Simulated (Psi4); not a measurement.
# C2H6Cl2Si (dichlorodimethylsilane), step by step

We compute a series of 15 runs (M06-2X/def2-SVP, UM06-2X/def2-SVP) of C2H6Cl2Si and its partners. 

The results are computed with Psi4 1.11.

## (1) The system as given

C2H6Cl2Si: 11 atoms, total charge 0, spin state singlet. As SMILES, `C[Si](C)(Cl)Cl`. Geometry: relaxed at PBE0-D4/def2-TZVP.

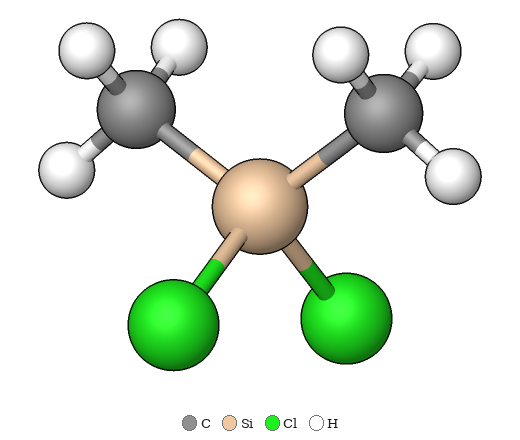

The structure, seen from a chosen angle (carbon grey, silicon light orange, chlorine green, hydrogen white).

## (2) The energy at M06-2X/def2-SVP (density fitting) (run 1)

input.in reads:

```
memory 1600 MB

molecule {
  0 1
  C     -1.474780     0.260330     0.569630
  Si     0.049440     0.400780    -0.470390
  C      1.413930    -0.753620     0.009340
  Cl    -0.457830     0.039560    -2.432040
  Cl     0.750400     2.332220    -0.351670
  H     -1.240880     0.476080     1.614990
  H     -2.234960     0.966850     0.231850
  H     -1.886320    -0.749770     0.503510
  H      1.724400    -0.565080     1.039920
  H      2.278000    -0.616910    -0.643230
  H      1.078600    -1.790430    -0.071900
  units angstrom
  symmetry c1
}

set basis def2-SVP
set reference rks

energy("m06-2x")
```

Launch:

```
$ psi4 -n 1 input.in input.out
```

input.out, cut to the lines that bear on the results:

```text
[...]
  Running in c1 symmetry.
[...]
  Nuclear repulsion =  364.654202015267060
[...]
  Multiplicity = 1
[...]
  Nalpha       = 33
  Nbeta        = 33
[...]
    Number of basis functions: 112
[...]
   @DF-RKS iter   1: -1289.06731420341293   -8.16002e-02   6.30897e-03 ADIIS/DIIS
[...]
   @DF-RKS iter   7: -1289.32598275540136   -3.76771e-07   6.05014e-07 DIIS
[...]
    Orbital Energies [Eh]
    ---------------------
    Doubly Occupied:
       1A   -102.624581     2A   -102.624498     3A    -67.078818
       4A    -10.550216     5A    -10.550183     6A     -9.795589
       7A     -9.795553     8A     -7.520764     9A     -7.520762
      10A     -7.516684    11A     -7.516680    12A     -7.516540
      13A     -7.516528    14A     -5.612742    15A     -3.926898
      16A     -3.925205    17A     -3.922714    18A     -0.933107
      19A     -0.903303    20A     -0.806509    21A     -0.785698
      22A     -0.571268    23A     -0.506754    24A     -0.499799
      25A     -0.485691    26A     -0.481218    27A     -0.442341
      28A     -0.437555    29A     -0.427182    30A     -0.386783
      31A     -0.384376    32A     -0.372139    33A     -0.358317
[...]
  @DF-RKS Final Energy: -1289.32598275540136
   => Energetics <=
    Nuclear Repulsion Energy =            364.6542020152670602
    One-Electron Energy =               -2504.5353733268475480
    Two-Electron Energy =                 893.5484362618406067
    DFT Exchange-Correlation Energy =     -42.9932477056614317
    Empirical Dispersion Energy =           0.0000000000000000
    VV10 Nonlocal Energy =                  0.0000000000000000
    Total Energy =                      -1289.3259827554013555
[...]
 Multipole Moments:
 ------------------------------------------------------------------------------------
     Multipole            Electronic (a.u.)      Nuclear  (a.u.)        Total (a.u.)
 ------------------------------------------------------------------------------------
 L = 1.  Multiply by 2.5417464519 to convert [e a0] to [Debye]
 Dipole X            :          0.7694382           -0.8464298           -0.0769915
 Dipole Y            :          6.2375690           -6.8617283           -0.6241592
 Dipole Z            :         -7.3209482            8.0534883            0.7325401
 Magnitude           :                                                    0.9654623
[...]
```

It took 11 s on 1 thread of Intel Xeon 6975P-C (Granite Rapids), shared host; peak memory 0.99 GiB.

## (3) The distorted shape: a single-point energy at M06-2X/def2-SVP (density fitting) (run 2)

input.in reads:

```
memory 1600 MB

molecule mol {
  0 1
  C     -1.369632     0.550056     0.587439
  Si     0.154588     0.690506    -0.452581
  C      1.519078    -0.463894     0.027149
  Cl    -0.352682     0.329286    -2.414231
  Cl     0.750400     2.332220    -0.351670
  H     -1.135732     0.765806     1.632799
  H     -2.129812     1.256576     0.249659
  H     -1.781172    -0.460044     0.521319
  H      1.829548    -0.275354     1.057729
  H      2.383148    -0.327184    -0.625421
  H      1.183748    -1.500704    -0.054091
  units angstrom
  symmetry c1
}


energy('m06-2x/def2-SVP')
```

Launch:

```
$ psi4 -n 1 input.in input.out
```

input.out, cut to the lines that bear on the results:

```text
[...]
  Running in c1 symmetry.
[...]
  Nuclear repulsion =  383.034805020505701
[...]
  Multiplicity = 1
[...]
  Nalpha       = 33
  Nbeta        = 33
[...]
    Number of basis functions: 112
[...]
   @DF-RKS iter   1: -1288.99181807801006    3.97011e-01   6.47953e-03 DIIS/ADIIS
[...]
   @DF-RKS iter   7: -1289.26633442813136   -3.33560e-07   6.98605e-07 DIIS
[...]
    Orbital Energies [Eh]
    ---------------------
    Doubly Occupied:
       1A   -102.638548     2A   -102.611236     3A    -67.052332
       4A    -10.537473     5A    -10.537440     6A     -9.820019
       7A     -9.782545     8A     -7.544978     9A     -7.540403
      10A     -7.540136    11A     -7.507620    12A     -7.503705
      13A     -7.503686    14A     -5.596264    15A     -3.911967
      16A     -3.907764    17A     -3.904866    18A     -0.996945
      19A     -0.901744    20A     -0.795008    21A     -0.776329
      22A     -0.582939    23A     -0.508496    24A     -0.494649
      25A     -0.494330    26A     -0.472510    27A     -0.459733
      28A     -0.450429    29A     -0.441154    30A     -0.386910
      31A     -0.385800    32A     -0.369568    33A     -0.347330
[...]
  @DF-RKS Final Energy: -1289.26633442813136
   => Energetics <=
    Nuclear Repulsion Energy =            383.0348050205057007
    One-Electron Energy =               -2541.1066660733413300
    Two-Electron Energy =                 911.8625094176784387
    DFT Exchange-Correlation Energy =     -43.0569827929742743
    Empirical Dispersion Energy =           0.0000000000000000
    VV10 Nonlocal Energy =                  0.0000000000000000
    Total Energy =                      -1289.2663344281313584
[...]
 Multipole Moments:
 ------------------------------------------------------------------------------------
     Multipole            Electronic (a.u.)      Nuclear  (a.u.)        Total (a.u.)
 ------------------------------------------------------------------------------------
 L = 1.  Multiply by 2.5417464519 to convert [e a0] to [Debye]
 Dipole X            :          0.7716248           -0.6405303            0.1310945
 Dipole Y            :          6.2453282           -6.2943905           -0.0490623
 Dipole Z            :         -7.3236976            8.0883617            0.7646641
 Magnitude           :                                                    0.7773699
[...]
```

It took 11 s on 1 thread of Intel Xeon 6975P-C (Granite Rapids), shared host; peak memory 0.99 GiB.

Runs 3 to 14 aren't shown in full; the table further down has their settings and results.

(Continued in part 2 of 2.)
